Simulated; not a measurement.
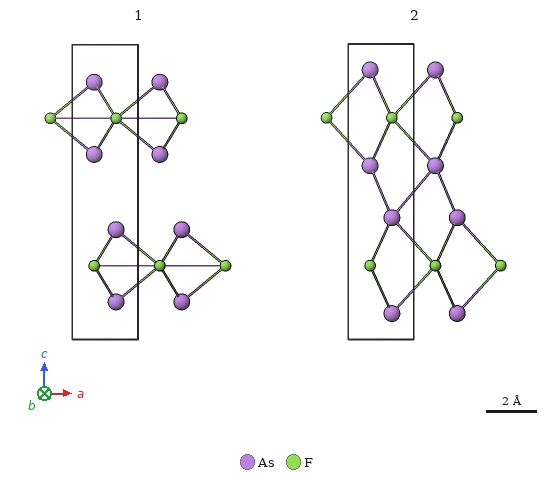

Two geometries of solid As2F (built on the 2H molybdenite_194 type) (coarse preliminary run), drawn at one scale. One is the start of a relaxation, the other its converged end. The picture is a polyhedral view of the cell of the calculation, repeated 2 × 1 × 1 with one cell outlined, seen along the b axis.

Level of theory: DFT PBE, scalar-relativistic, plane waves, PAW. Set-up: plane-wave cutoff 420 eV; k-point mesh 6 × 6 × 2; occupations gaussian; smearing width 0.1 eV; no spin polarisation; cell and atoms relaxed; force threshold 0.04 eV/Å; at most 70 steps.

Q: Which one is relaxed?

A: Structure 2 is the relaxed one. Case: 2H molybdenite type (P6_3/mmc, No. 194). The largest moves relative to the cell, 0.47 Å, are those of As atoms. F stays in place. The drawn cell changes as follows: a = b 3.077 → 3.062 Å (−0.5 %), c 11.966 → 11.994 Å (+0.2 %); the volume changes by −0.7 %. Among the contacts that change: As–As 2.932 → 3.888 Å, As–As 3.531 → 2.751 Å, As–F 2.303 → 2.628 Å. New near contacts form: As–As (3.53 → 2.75 Å). The space group stays P6_3/mmc (No. 194). Over 7 accepted moves (8 points after the start) the energy falls by 4.288 eV per cell of the calculation. Largest force component: 3.3 eV/Å at the start, 0.0014 eV/Å at the end. The pressure goes from 14.40 to 0.09 GPa. At 1 point the geometry stayed and the basis and grid were re-selected for the new cell (energy shift of 1.1 meV per cell of the calculation at most each time).

Limits of the set-up: without a dispersion correction the spacing of layers or molecules that only dispersion holds together is unreliable.

The PBE cell relaxation behind this (6 atoms in its input) needed 17 s on one thread of Intel Xeon 6975P-C (Granite Rapids), with a peak memory of 0.44 GiB. Launch command: `dft run input.yaml --threads 1 --pin off --max-ram 2560MiB --backend cpu --events-out ev --progress --plain --runs-dir out`. The host was shared, so the time is rough. The program was a development build.
